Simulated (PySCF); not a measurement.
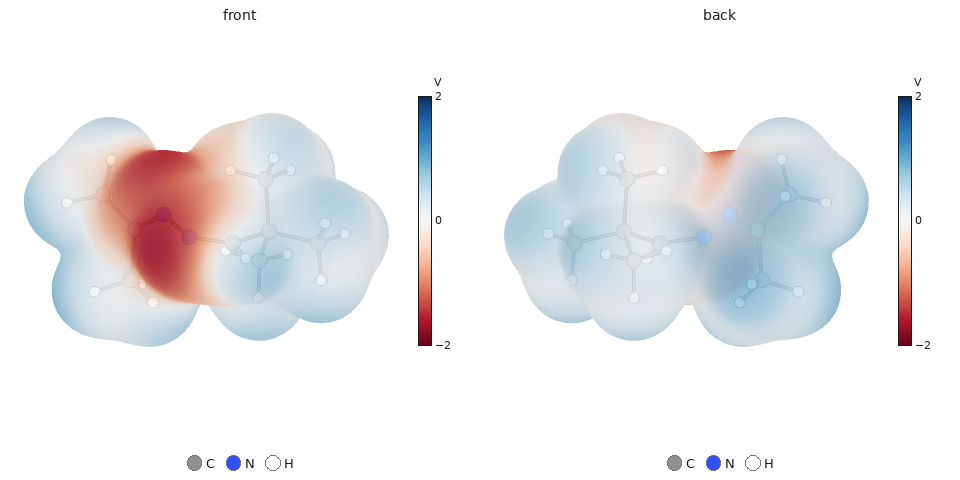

*C$_{8}$H$_{16}$N$_{2}$ (SMILES CC(C)=N/N=C\C(C)(C)C). The molecular electrostatic potential painted on the density surface at 0.002 e/bohr³, seen from the front and from behind; the colour scale runs from red (negative) to blue (positive).*

Geometry: GFN2-xTB.

Computed with PySCF, PBE0/pcSseg-1, SCF density, gas phase, non-relativistic.

Input

```
{"job": {"kind": "nmr", "xc": "PBE0", "basis": "pcSseg-1"}, "charge": 0, "multiplicity": 1}
C      2.861483    -1.026346     1.646969
C      2.168103    -0.321069     0.523404
C      2.506296    -0.761226    -0.874791
N      1.338887     0.590380     0.813766
N      0.764626     1.467706     0.059674
C     -0.437062     1.563080    -0.316440
C     -1.549238     0.544960    -0.160214
C     -1.716643     0.212172     1.327091
C     -2.847271     1.137374    -0.710269
C     -1.200324    -0.732646    -0.934443
H      2.487944    -0.668667     2.601912
H      3.934736    -0.844338     1.596815
H      2.702303    -2.101921     1.576570
H      3.583450    -0.713327    -1.028438
H      2.015004    -0.120181    -1.603830
H      2.190743    -1.792192    -1.038174
H     -0.684242     2.497467    -0.804211
H     -2.004044     1.101559     1.884116
H     -2.484429    -0.547138     1.459555
H     -0.782213    -0.161885     1.739963
H     -3.667929     0.435253    -0.579499
H     -3.097676     2.058808    -0.188931
H     -2.750576     1.356465    -1.771968
H     -0.990264    -0.503482    -1.977743
H     -2.034011    -1.431040    -0.895300
H     -0.328697    -1.217155    -0.502677
```

Command:

```sh
OMP_NUM_THREADS=1 python probes_run.py task.json out
```

Question: Where is the surface potential most negative and most positive?

Answer: The most negative region (about −1.6 V) lies over N5, the most positive (about +0.8 V) over H14 and H16. N5 is a likely acceptor of a hydrogen bond.

Time and hardware: the PBE0/pcSseg-1 NMR shielding run behind this (26 atoms in its input) took 2 min on one thread of Arm Neoverse N1, with a peak memory of 1.1 GiB. The host was shared, so the time is rough.
